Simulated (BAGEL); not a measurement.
**C2H3FSSi (SMILES FC1=C(S)[SiH2]1): levels of theory compared**

Wanted: a comparison of 4 runs (B3LYP/6-31G*, B3LYP/def2-SVP, PBE0/def2-SVP, RI-MP2/def2-SVP) of C2H3FSSi. 

Program for the calculation: BAGEL 1.2.2.

### Step 1. The system as given

C2H3FSSi has 8 atoms, charge 0, and is taken as a singlet. SMILES: `FC1=C(S)[SiH2]1`. Geometry: relaxed at PBE0-D4/def2-TZVP. This is one conformer, not always the lowest.

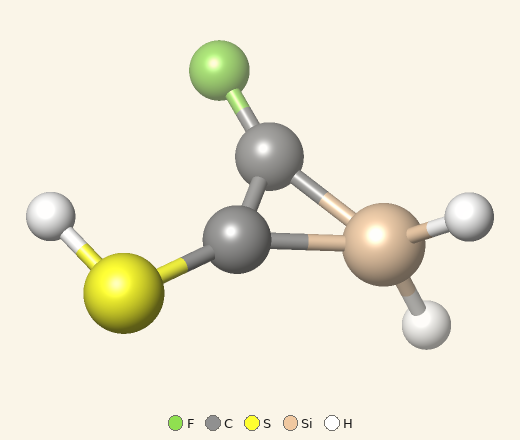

The structure, seen from a chosen angle (fluorine green, carbon grey, sulfur yellow, silicon light orange, hydrogen white).

### Step 2. The energy at B3LYP/6-31G(d) (density fitting with qzvpp-jkfit, spherical functions) (run 1)

The input, input.json:

```json
{ "bagel": [

{
  "title": "molecule",
  "basis": "6-31gs.json",
  "df_basis": "qzvpp-jkfit",
  "angstrom": true,
  "geometry": [
    { "atom": "F", "xyz": [    1.510900,    1.594300,    0.025500 ] },
    { "atom": "C", "xyz": [    0.798700,    0.479100,    0.022400 ] },
    { "atom": "C", "xyz": [   -0.501900,    0.209500,   -0.044700 ] },
    { "atom": "S", "xyz": [   -2.043600,    0.954600,   -0.161500 ] },
    { "atom": "Si", "xyz": [    0.547400,   -1.289800,    0.069300 ] },
    { "atom": "H", "xyz": [   -1.625000,    2.234000,   -0.181400 ] },
    { "atom": "H", "xyz": [    0.774400,   -2.161700,   -1.109900 ] },
    { "atom": "H", "xyz": [    0.631000,   -2.076900,    1.324600 ] }
  ]
},
{
  "title": "ks",
  "xc_func": "b3lyp"
},
{
  "title": "print",
  "file": "orbitals.molden",
  "orbitals": true
}

]}
```

The basis set 6-31G* is read from a file made from the Basis Set Exchange's data (not shown).

The run is started by

```sh
$ BAGEL_NUM_THREADS=1 BAGEL input.json > input.out
```

Output:

```text
* using 1 threads per process

  ===============================================================
  ===============================================================

  *** Geometry ***

  { "atom" : "F", "xyz" : [      2.855187,      3.012790,      0.048188 ] },
  { "atom" : "C", "xyz" : [      1.509324,      0.905368,      0.042330 ] },
  { "atom" : "C", "xyz" : [     -0.948454,      0.395898,     -0.084471 ] },
  { "atom" : "S", "xyz" : [     -3.861844,      1.803933,     -0.305191 ] },
  { "atom" : "Si", "xyz" : [      1.034436,     -2.437369,      0.130958 ] },
  { "atom" : "H", "xyz" : [     -3.070805,      4.221648,     -0.342796 ] },
  { "atom" : "H", "xyz" : [      1.463404,     -4.085021,     -2.097407 ] },
  { "atom" : "H", "xyz" : [      1.192417,     -3.924772,      2.503131 ] },

  Number of auxiliary basis functions:      537

  Since a DF basis is specified, we compute 2- and 3-index integrals:
    o Being stored without compression. Storage requirement is 0.030 GB

  Number of basis functions:       84
  Number of electrons      :       54

    * METHOD: MOLECULE                             0.45

  *** Kohn-Sham DFT ***

    * Removing 14732 points whose weight is below 1.00e-10
    * Grid points: 104516

  === Nuclear Repulsion ===
   254.5310129507

       - DIIS with orbital gradients will be used.

  === KS iteration (b3lyp / 6-31gs.json) ===
      0       -832.10329907          0.14479909           0.64
      1       -807.13067817          0.10191856           0.57
      2       -719.17467260          0.23301889           0.55
      3       -831.71697012          0.14559694           0.57
      4       -842.87275146          0.13507110           0.55
      5       -842.56605598          0.13625049           0.55
[... 18 lines of this table left out ...]
     24       -865.44297498          0.00000004           0.55
     25       -865.44297498          0.00000001           0.54
    * SCF iteration converged.

    * Permanent dipole moment:
           (   -0.054526,     0.142711,    -0.008195) a.u.

    * METHOD: KS                                  15.45

    * METHOD: PRINT                                0.01

  ===============================================================
```

It took 16 s on 1 thread of Intel Xeon Platinum 8259CL at 2.50GHz (Skylake/Cascade Lake), shared host; peak memory 0.45 GiB.

### Step 3. The energy at B3LYP/def2-SVP (density fitting with qzvpp-jkfit) (run 2)

input.json: that of step 2 with these lines changed.

```diff
@@ -4,3 +4,3 @@
   "title": "molecule",
-  "basis": "6-31gs.json",
+  "basis": "svp",
   "df_basis": "qzvpp-jkfit",
@@ -18,11 +18,4 @@
 },
-{
-  "title": "ks",
-  "xc_func": "b3lyp"
-},
-{
-  "title": "print",
-  "file": "orbitals.molden",
-  "orbitals": true
-}
+{ "title": "ks", "xc_func": "b3lyp", "charge": 0 },
+{ "title": "print", "file": "orbitals.molden", "orbitals": true }
```

The run is started by

```sh
$ BAGEL_NUM_THREADS=1 BAGEL input.json > input.out
```

Output:

```text
* using 1 threads per process

  ===============================================================
  ===============================================================

  *** Geometry ***

  { "atom" : "F", "xyz" : [      2.855187,      3.012790,      0.048188 ] },
  { "atom" : "C", "xyz" : [      1.509324,      0.905368,      0.042330 ] },
  { "atom" : "C", "xyz" : [     -0.948454,      0.395898,     -0.084471 ] },
  { "atom" : "S", "xyz" : [     -3.861844,      1.803933,     -0.305191 ] },
  { "atom" : "Si", "xyz" : [      1.034436,     -2.437369,      0.130958 ] },
  { "atom" : "H", "xyz" : [     -3.070805,      4.221648,     -0.342796 ] },
  { "atom" : "H", "xyz" : [      1.463404,     -4.085021,     -2.097407 ] },
  { "atom" : "H", "xyz" : [      1.192417,     -3.924772,      2.503131 ] },

  Number of auxiliary basis functions:      537

  Since a DF basis is specified, we compute 2- and 3-index integrals:
    o Being stored without compression. Storage requirement is 0.037 GB

  Number of basis functions:       93
  Number of electrons      :       54

    * METHOD: MOLECULE                             0.47

  *** Kohn-Sham DFT ***

    * Removing 14732 points whose weight is below 1.00e-10
    * Grid points: 104516

  === Nuclear Repulsion ===
   254.5310129507

       - DIIS with orbital gradients will be used.

  === KS iteration (b3lyp / svp) ===
      0       -834.12332402          0.12281485           0.99
      1       -788.72217324          0.13054752           1.14
      2       -728.96002848          0.25472710           0.75
      3       -847.35747303          0.10677872           0.63
      4       -857.55854017          0.06141797           0.63
      5       -863.49547079          0.05047800           0.65
[... 15 lines of this table left out ...]
     21       -865.14201824          0.00000002           0.69
     22       -865.14201824          0.00000001           0.63
    * SCF iteration converged.

    * Permanent dipole moment:
           (    0.068001,     0.151831,    -0.001300) a.u.

    * METHOD: KS                                  17.81

    * METHOD: PRINT                                0.02

  ===============================================================
```

Run time: 19 s. Hardware: 1 thread of Intel Xeon Platinum 8259CL at 2.50GHz (Skylake/Cascade Lake), shared host; peak memory 0.48 GiB.

Run 3 isn't shown in full; the table further down has it.

### Step 4. A single-point energy at RI-MP2/def2-SVP (density fitting with qzvpp-jkfit) (run 4)

The input, mp2.json:

```json
{ "bagel" : [

{
  "title" : "molecule",
  "basis" : "svp",
  "df_basis" : "qzvpp-jkfit",
  "angstrom" : true,
  "geometry" : [
    { "atom" : "F", "xyz" : [       1.510900,       1.594300,       0.025500 ] },
    { "atom" : "C", "xyz" : [       0.798700,       0.479100,       0.022400 ] },
    { "atom" : "C", "xyz" : [      -0.501900,       0.209500,      -0.044700 ] },
    { "atom" : "S", "xyz" : [      -2.043600,       0.954600,      -0.161500 ] },
    { "atom" : "Si", "xyz" : [       0.547400,      -1.289800,       0.069300 ] },
    { "atom" : "H", "xyz" : [      -1.625000,       2.234000,      -0.181400 ] },
    { "atom" : "H", "xyz" : [       0.774400,      -2.161700,      -1.109900 ] },
    { "atom" : "H", "xyz" : [       0.631000,      -2.076900,       1.324600 ] }
  ]
},

{
  "title" : "hf"
},

{
  "title" : "mp2",
  "ncore" : 13
}

]}
```

The run is started by

```sh
$ BAGEL_NUM_THREADS=1 BAGEL mp2.json > mp2.out
```

Output:

```text
* using 1 threads per process

  ===============================================================
  ===============================================================

  *** Geometry ***

  { "atom" : "F", "xyz" : [      2.855187,      3.012790,      0.048188 ] },
  { "atom" : "C", "xyz" : [      1.509324,      0.905368,      0.042330 ] },
  { "atom" : "C", "xyz" : [     -0.948454,      0.395898,     -0.084471 ] },
[... 4 lines of this table left out ...]
  { "atom" : "H", "xyz" : [      1.192417,     -3.924772,      2.503131 ] },

  Number of auxiliary basis functions:      537

  Since a DF basis is specified, we compute 2- and 3-index integrals:
    o Being stored without compression. Storage requirement is 0.037 GB

  Number of basis functions:       93
  Number of electrons      :       54

    * METHOD: MOLECULE                             0.43

  *** RHF ***

  === Nuclear Repulsion ===
   254.5310129507

      * DIIS with orbital gradients will be used.

  === RHF iteration (svp) ===
      0       -862.78993079          0.01216949           0.14
      1       -862.90281681          0.00661064           0.13
      2       -862.93306960          0.00145202           0.17
[... 12 lines of this table left out ...]
     15       -862.93594441          0.00000001           0.17
    * SCF iteration converged.

    * Permanent dipole moment:
           (    0.014169,     0.396546,    -0.012993) a.u.

    * METHOD: HF                                   2.64

  *** RHF ***

  === Nuclear Repulsion ===
   254.5310129507

      * DIIS with orbital gradients will be used.

  === RHF iteration (svp) ===
      0       -862.93594441          0.00000000           0.12
    * SCF iteration converged.

    * Permanent dipole moment:
           (    0.014170,     0.396546,    -0.012993) a.u.

  === DF-MP2 calculation ===

    * freezing 13 orbitals
    * 3-index integral transformation done
    * assembly done

      MP2 correlation energy:   -0.6624010570      0.07

      MP2 total energy:       -863.5983454709

    * METHOD: MP2                                  0.33

  ===============================================================
```

Wall time 3.9 s (1 thread of Intel Xeon Platinum 8259CL at 2.50GHz (Skylake/Cascade Lake), shared host); peak memory 0.15 GiB.

### Step 5. Overview of the runs

```
run                                                                 level  frozen core orbitals  energy (Eh)  dipole moment (D)  HOMO energy (eV)  LUMO energy (eV)  wall time
  1  B3LYP/6-31G* (density fitting with qzvpp-jkfit, spherical functions)                     –  -865.442975               0.39             -6.42             -0.38       16 s
  2                     B3LYP/def2-SVP (density fitting with qzvpp-jkfit)                     –  -865.142018               0.42             -6.46             -0.31       19 s
  3                      PBE0/def2-SVP (density fitting with qzvpp-jkfit)                     –  -864.662118               0.39             -6.77             -0.16       15 s
  4                    RI-MP2/def2-SVP (density fitting with qzvpp-jkfit)                    13  -863.598345                  –                 –                 –      3.9 s
```

### Step 6. Results

```
                                           quantity          value
                                run 4: total energy  -863.59835 Eh
run 4: correlation energy (13 core orbitals frozen)     -662.4 mEh
```

In words: Over runs 1, 2, 3 the dipole moment (its size) runs from 0.39 D (B3LYP/6-31G*) to 0.42 D (B3LYP/def2-SVP). Over runs 1, 2, 3 the HOMO–LUMO gap runs from 6.04 eV (B3LYP/6-31G*) to 6.61 eV (PBE0/def2-SVP). The two ends differ in method and basis. Totals of different functionals can't be ranked against each other. All runs together took 54 s, the longest 19 s.
